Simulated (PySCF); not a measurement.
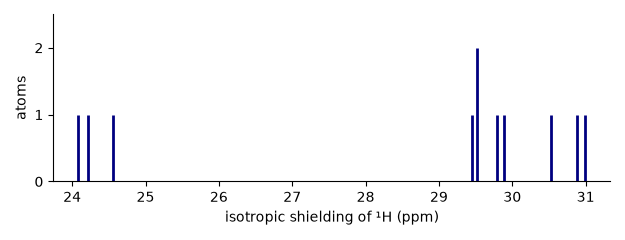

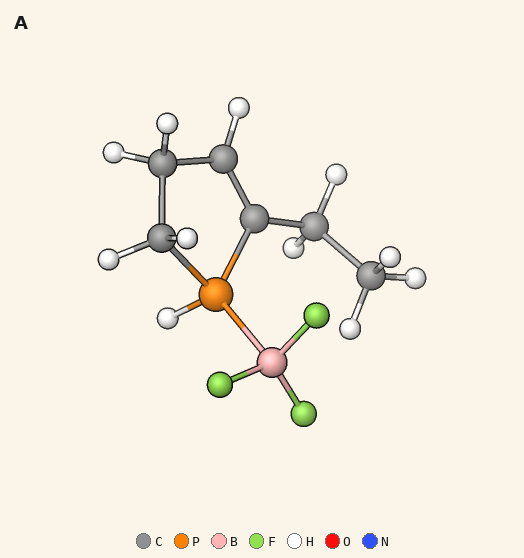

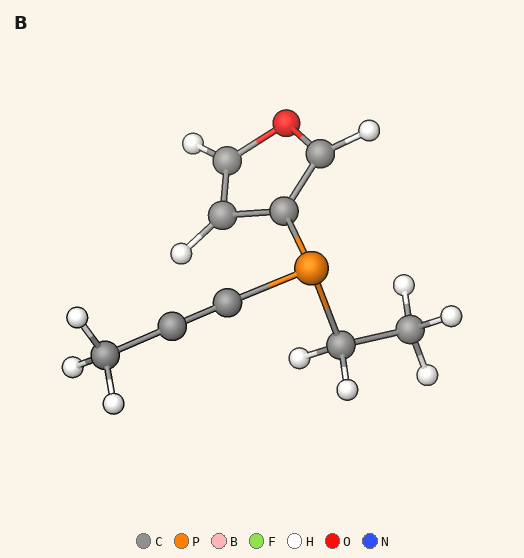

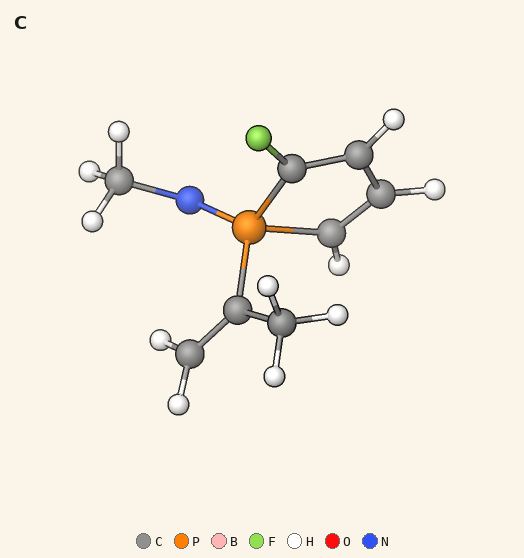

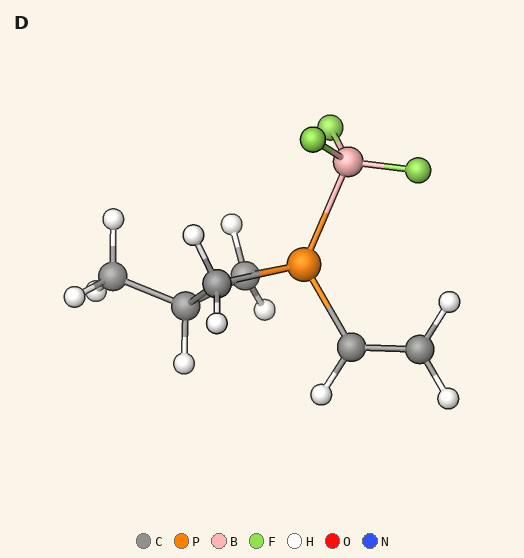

The sticks are computed shieldings of one of the molecules, for one fixed geometry (GFN2-xTB) with near-equal lines merged to their mean. Low shielding means a high chemical shift. Method: GIAO PBE0/pcSseg-1 NMR shielding, non-relativistic, gas phase (PySCF 2.14.0).

### Which molecule gives this pattern?

B, `CC#CP(CC)c1ccoc1`. Its 11 H atoms give lines at 24.09, 24.22, 24.55, 29.45, 29.52 (2 atoms), 29.79, 29.89, 30.52, 30.88, 30.99 ppm.

The geometry is semi-empirical. Around B, P such bond lengths and angles can be off by a tenth of an ångström or more and by several degrees, and values that hang on the shape move with them.

Cost: 4 timed runs behind this (PBE0/pcSseg-1 NMR shielding; inputs of 22 atoms) took 2.6 to 3 min of wall time each, on one thread (processor not recorded).
